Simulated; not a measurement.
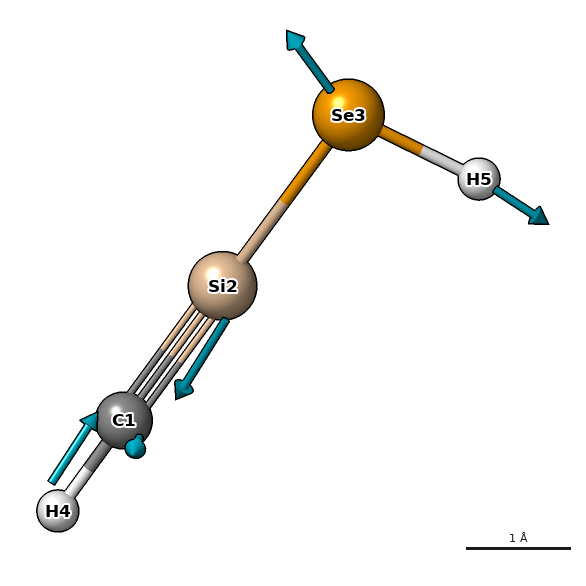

Arrows show the forces on the atoms, 0.8 Å of arrow for 1 eV/Å; forces under a tenth of the largest aren't drawn. Level of theory: RHF-CCSD(T) (frozen core)/def2-TZVPP.

On which atom is the force largest, and how large is it?

Answer. On Si2: 1.33 eV/Å.

List the force components in the frame of the picture (x right, y up, z towards the viewer), in eV/Å.

```
atom     Fx     Fy     Fz
  C1  −0.08  −0.22   0.54
 Si2  −0.61  −0.97  −0.67
 Se3  −0.54   0.74   0.45
  H4   0.57   0.88  −0.11
  H5   0.66  −0.43  −0.21
```

The run behind this (5 atoms in its input) took 4 min of wall time on 2 threads of Intel Xeon at 2.5 GHz. The host was shared, so the time is rough. The program was a development build.
